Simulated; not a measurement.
```sh
dft run in.yaml --threads 2 --pin off --events-out ev --progress --plain --max-ram 4352MiB
```

```yaml
crystal:
  periodic: [false, false, false]
  atoms:
    - {symbol: B, position_ang: [-0.624247, 0.224798, -0.431189]}
    - {symbol: C, position_ang: [0.640471, -0.180903, 0.407183]}
    - {symbol: N, position_ang: [0.627143, -1.242154, 1.059865]}
    - {symbol: H, position_ang: [-1.560531, -0.508993, -0.444718]}
    - {symbol: H, position_ang: [-0.626168, 1.255093, -1.033687]}
    - {symbol: H, position_ang: [1.543321, 0.452159, 0.442546]}
basis:
  gaussian: {orbitals: def2-TZVPP}
magnetization: {spin_polarized: true, initial_magnetization: 1}
hamiltonian: {xc: {name: B3LYP}, dispersion: d4}
```

Work out the structure from the coordinates.

Formula CH3BN. As SMILES it reads `BC=[N]`. It has no ring. Among its groups: B–H bond. It is an open-shell species. All atoms lie on one plane. Coordination: 1 B trigonal planar; 1 C trigonal planar.

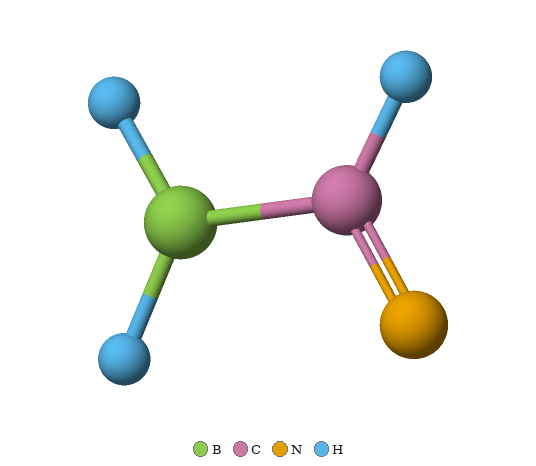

Time and hardware: the B3LYP-D4/def2-TZVPP run behind this (6 atoms in its input) needed 2.4 s of wall time on 2 threads of Arm Neoverse V1. The host was shared with other jobs. The program was a development build.
